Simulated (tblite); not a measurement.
# Relaxed scan, with input and output: C3H13NOSi3

- system: C3H13NOSi3, SMILES CC[Si@]1(O)C[SiH2]N1[SiH3]
- method: GFN2-xTB relaxed scan under a harmonic restraint, gas phase (tblite 0.8.0)

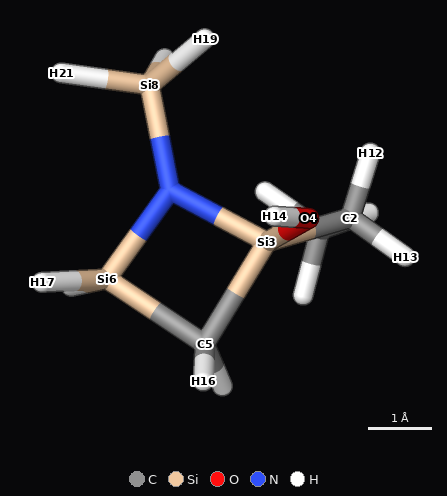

The structure (stick view, seen at a tilt; atoms are numbered from 1 in the order of the input). Bond lengths as drawn: C–C 1.52 Å, C–H 1.08 to 1.09 Å, C–Si 1.89 to 1.91 Å, H–O 0.95 Å, H–Si 1.46 to 1.47 Å, N–Si 1.73 to 1.77 Å and O–Si 1.63 Å.

## Input file
```
{"job": {"xc": "GFN2-xTB", "basis": "xTB", "coordinate": [["t", [2, 5, 7, 6], 0.3333333333333333], ["t", [5, 7, 2, 6], 0.3333333333333333], ["t", [7, 2, 5, 6], 0.3333333333333333]], "kind": "drive"}, "charge": 0, "multiplicity": 1}
C      1.638131     1.756735     0.367480
C      1.548709     0.461032     1.163152
Si     0.471054    -0.842468     0.315938
O      0.412314    -2.091855     1.363274
C      0.736918    -1.244798    -1.534455
Si    -1.006051    -0.547290    -1.878863
N     -1.138755    -0.283961    -0.152818
Si    -2.366446     0.468414     0.798849
H      0.643661     2.160903     0.194037
H      2.104917     1.582503    -0.599299
H      2.226245     2.502156     0.901216
H      1.133247     0.669577     2.148653
H      2.548788     0.061190     1.325717
H     -0.209163    -2.800670     1.216664
H      1.546508    -0.714800    -2.024309
H      0.865257    -2.298394    -1.762685
H     -2.002290    -1.511364    -2.350691
H     -1.048434     0.694356    -2.651124
H     -2.361540    -0.161940     2.121706
H     -2.114941     1.911428     0.933205
H     -3.637051     0.246187     0.103882
```

The first line tells a small driver script what to run in tblite; the rest is the geometry in Å.

Run on 1 CPU thread, shared host.

Launched with:
```bash
OMP_NUM_THREADS=1 python <driver script> task.json out
```

## Output
```
point  coordinate     E/eV
  0     -3.300     -689.02370
  1     -2.300     -689.02295
  2     -1.300     -689.02162
  3     -0.300     -689.02037
  4      0.800     -689.01789
  5      1.800     -689.01661
  6      2.800     -689.01398
  7      3.800     -689.01084
```

## Summary

```tsv
quantity	value
outcome	converged
wall time	0.64 s
peak memory	0.19 GiB
```

Hardware used: one thread of Arm Neoverse V2. The machine was shared with other jobs.
